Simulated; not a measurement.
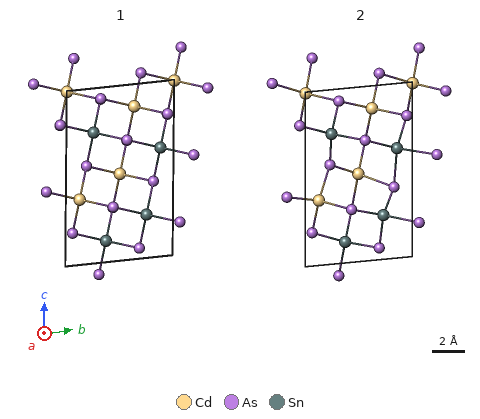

Two geometries of a crystal of CdSnAs2 (a generated structure, set up in P1), drawn at one scale. One is the start of a relaxation, the other its converged end. The picture is a ball-and-stick view of the cell of the calculation, reduced to other axes, seen along the a axis. Lengths and directions refer to the drawn axes.

Computed with DFT, PBEsol, plane waves, PAW. Set-up: plane-wave cutoff 420 eV; k-point mesh 4 × 4 × 4; occupations fermi dirac; smearing width 0.05 eV; no spin polarisation; cell and atoms relaxed; force threshold 0.01 eV/Å; at most 120 steps.

Q: Which of the two is the end point?

A: Structure 1 is the relaxed one. Case: shaken. Over 3 accepted moves (4 points after the start) the energy falls by 158 meV per atom. Largest force component: 3.2 eV/Å at the start, 0.002 eV/Å at the end. The pressure goes from 2.03 to −0.01 GPa. The SCF was repeated once at an unchanged geometry on a basis and grid sized afresh for the cell, which shifted the energy by less than 0.05 meV per atom at most. The atom that moves furthest relative to the cell is an As atom (0.36 Å along [2 −1 2]). Largest moves by element: As 0.36 Å, Sn 0.27 Å, Cd 0.19 Å. The drawn cell changes as follows: a 6.094 → 6.105 Å (+0.2 %), b 7.358 → 7.396 Å (+0.5 %), c 11.301 → 11.360 Å (+0.5 %), α 79.1° → 78.0°, β 75.0° → 74.4°, γ 66.0° → 65.6°; the volume changes by +0.5 %. Among the contacts that change: As–Sn 3.004 → 2.625 Å, As–Sn 2.336 → 2.625 Å, As–Sn 2.892 → 2.624 Å, As–Sn 2.873 → 2.625 Å. Bond angles that change, for instance: Sn–As–Sn 125.4° → 109.3°, Cd–As–Sn 93.3° → 109.1°, Cd–As–Sn 122.9° → 109.1°. The space group (tolerance 0.01 Å) goes from P1 (No. 1) to I-42d (No. 122).

Time and hardware: the PBEsol relaxation behind this (16 atoms in its input) needed 80 s of wall time on one NVIDIA H100 GPU, with 2 threads of AMD EPYC 7R13 (Zen 3). The host was shared, so the time is rough. The program was a development build.
